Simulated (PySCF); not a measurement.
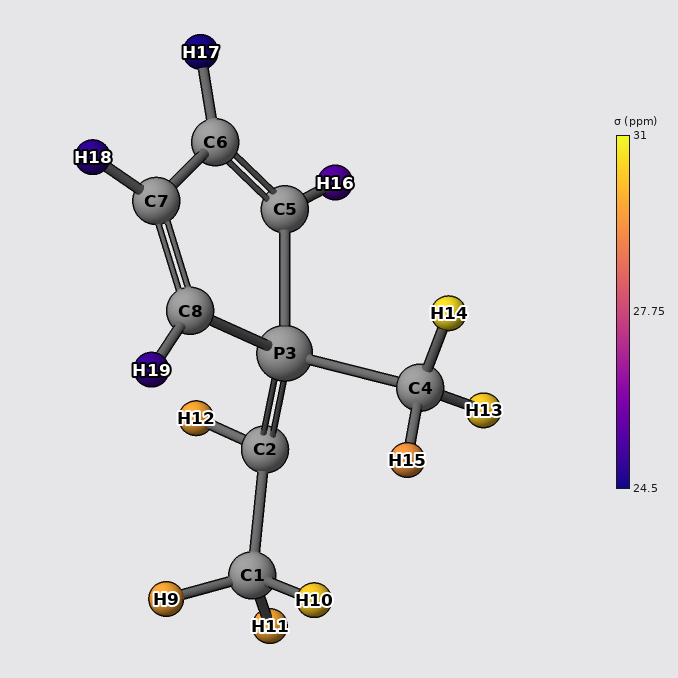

Atoms are coloured by their isotropic NMR shieldings (H only, the others grey). Computed geometry: GFN2-xTB optimisation. No frequency run is at hand to confirm it as a minimum. Properties computed with GIAO PBE0/pcSseg-1 NMR shielding, non-relativistic, gas phase (PySCF 2.14.0).

List the isotropic NMR shieldings of the H atoms.

```csv
atom,σ (ppm)
H9,29.70
H10,30.30
H11,29.74
H12,29.72
H13,30.32
H14,30.59
H15,29.43
H16,25.48
H17,24.61
H18,24.90
H19,25.08
```

The geometry is semi-empirical. Around P such bond lengths and angles can be off by a tenth of an ångström or more and by several degrees, and values that hang on the shape move with them.

Timing: the PBE0/pcSseg-1 NMR shielding run behind this (19 atoms in its input) took 36 s of wall time on one thread of Arm Neoverse V1, with a peak memory of 0.86 GiB. The host was shared with other jobs, which can slow a run.
